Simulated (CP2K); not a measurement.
# F 1s spectrum of trifluorotoluene

The F K edge of one free molecule of trifluorotoluene (C₇H₅F₃), computed by linear-response time-dependent DFT in CP2K (PBE with 45 % exact exchange, aug-cc-pVDZ basis) at a relaxed geometry; the core level is corrected by the GW2X method. Each line is drawn as a Gaussian of 0.6 eV full width. The dashed line marks the ionisation threshold.

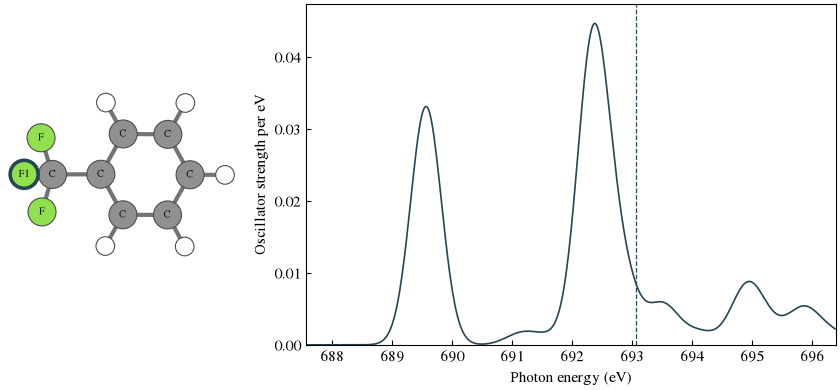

The first maximum lies at 689.6 eV, 3.5 eV below the threshold at 693.1 eV. F1 stands for three atoms with the same bonds; the curves are for one atom. Vibrations and relativity are left out; lines and thresholds can be off by up to about 3 eV. Past the threshold the finite basis replaces the continuum by separate lines, which shouldn't be read one by one.

Cost of the run (CP2K, core-level spectrum, PBEh(45%), all-electron, C7H5F3, 15 atoms, basis aug-cc-pVDZ): 86 s of wall time on 2 threads of Arm Neoverse N1, shared host.
